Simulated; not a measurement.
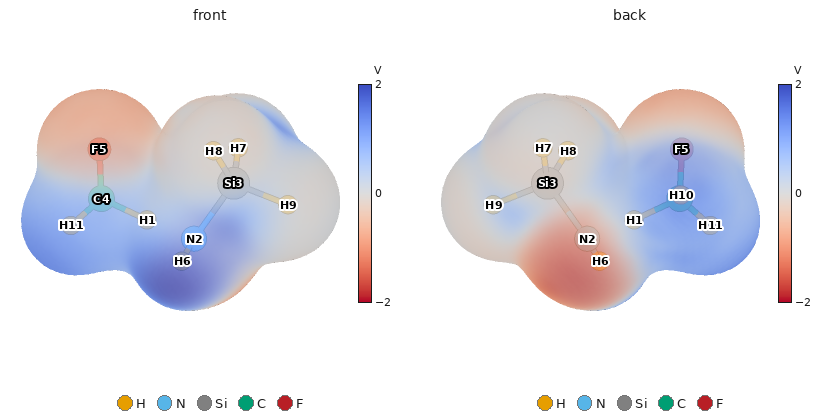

CH$_{3}$F···H$_{4}$NSi (doublet). The electrostatic potential painted on the density surface at 0.002 e/bohr³, seen from the front and from behind; the colour scale runs from red (negative) to blue (positive).

A transition-state structure; geometry: PBE0-D4/def2-TZVP.

Theory: UKS PBE0-D4/def2-TZVPP.

```xyz
11

H    -0.6846   -0.2130   -0.5192
N    -0.2773   -1.0727    0.4084
Si    1.2519   -0.4924    1.0240
C    -1.0659    0.7345   -1.2713
F    -0.3954    1.8615   -0.9274
H    -1.0402   -0.9971    1.0804
H     2.1815   -0.3687   -0.1257
H     1.2065    0.8101    1.7474
H     1.7568   -1.5263    1.9701
H    -0.7950    0.4102   -2.2777
H    -2.1383    0.8541   -1.1092
```

Which sites attract a positive test charge, and which a negative one?

A positive charge is drawn to the negative regions and a negative charge to the positive ones. The most negative region (about −1.4 V) lies over N2, the most positive (about +1.8 V) over H6. N2 is a likely acceptor of a hydrogen bond.

The PBE0-D4/def2-TZVPP run behind this (11 atoms in its input) took 2.5 s of wall time on 8 threads of Arm Neoverse V2. The command was `dft run in.yaml --threads 8 --pin off --events-out ev --progress --plain --max-ram 19148MiB`. The host was shared with other jobs. The program was a development build.
